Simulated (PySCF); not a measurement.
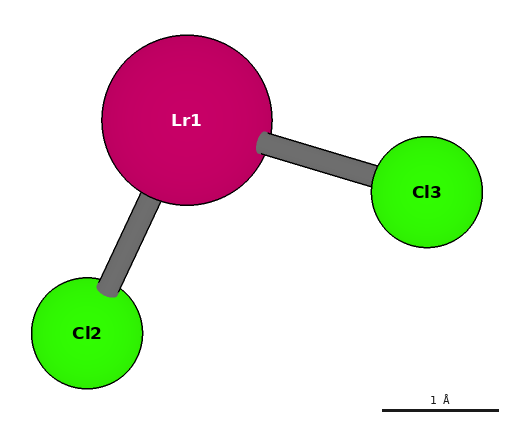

Numbered structure. Charge +1, singlet. The geometry was computed by an optimisation with B3LYP/RSC97/def2-SVP with core potentials.

> What is the geometry at Lr1?

Lr1 has 2 neighbours (Cl2 at 2.36, Cl3 at 2.36 Å); the arrangement is bent.

The search tried a few shapes and spins; others may lie lower.

The run behind this (3 atoms in its input) took 2.6 min of wall time on 2 threads (processor not recorded).
